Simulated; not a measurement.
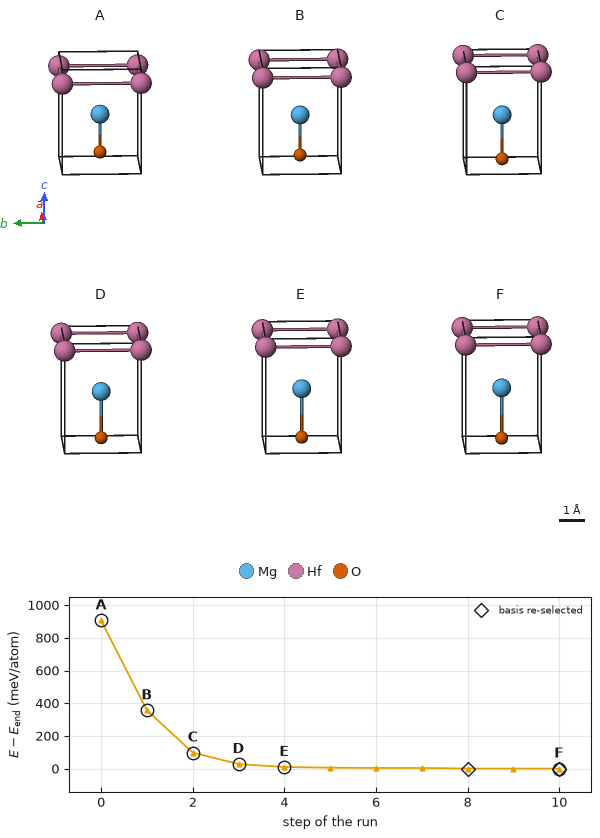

Frames of a relaxation of a crystal of HfMgO (a generated structure, set up in P4mm) (coarse preliminary run), marked on the history of the run. The picture is a ball-and-stick view of the cell of the calculation, seen from a free direction.

These are results of an electronic-structure code, DFT PBE, scalar-relativistic, plane waves, PAW, not measurements. Set-up: plane-wave cutoff 420 eV; k-point mesh 6 × 6 × 4; occupations gaussian; smearing width 0.1 eV; no spin polarisation; cell and atoms relaxed; force threshold 0.04 eV/Å; at most 70 steps.

**Describe the path.**

The largest move relative to the cell is that of the O atom, 0.35 Å along −c. Largest moves by element: O 0.35 Å, Hf 0.34 Å, Mg 0.01 Å. The drawn cell changes as follows: a = b 3.227 → 3.095 Å (−4.1 %), c 4.407 → 4.882 Å (+10.8 %); the volume changes by +1.9 %. Among the contacts that change: Mg–O 1.593 → 2.121 Å, Hf–O 2.553 → 2.263 Å, Hf–Mg 2.827 → 3.093 Å, Hf–Hf 3.227 → 3.095 Å. Bond angles that change, for instance: Hf–O–Hf 126.7° → 150.6°, Mg–O–Hf 116.7° → 104.7°, Hf–O–Hf 78.4° → 86.3°. The space group stays P4mm (No. 99). The energy falls by 906 meV per atom in 8 accepted moves (10 points after the start). Largest force component: 11 eV/Å at the start, 0.025 eV/Å at the end. Pressure: 16.90 GPa at the start and −0.17 GPa at the end. At 2 points the geometry stayed and the basis and grid were re-selected for the new cell (energy shift of 3.5 meV per atom at most each time). Energy changes below include the shifts from bases selected anew. From step 0 to 1: the Hf atom moves most (0.20 Å), volume +0.8 %, energy −550 meV per atom. From step 1 to 2: the Hf atom moves most (0.16 Å), volume −8.2 %, energy −258 meV per atom. From step 2 to 3: the Mg atom moves most (0.05 Å), volume +6.8 %, energy −70.2 meV per atom. From step 3 to 4: the Hf atom moves most (0.04 Å), volume +1.7 %, energy −18.0 meV per atom. From step 4 to 10: the O atom moves most (0.05 Å), volume +1.3 %, energy −9.9 meV per atom.

The PBE cell relaxation behind this (3 atoms in its input) took 51 s (wall time) on one thread of Intel Xeon Platinum 8259CL (Skylake/Cascade Lake), with a peak memory of 0.39 GiB. Command: `dft run input.yaml --threads 1 --pin off --max-ram 2560MiB --backend cpu --events-out ev --progress --plain --runs-dir out`. The host was shared, and the program was a development build.
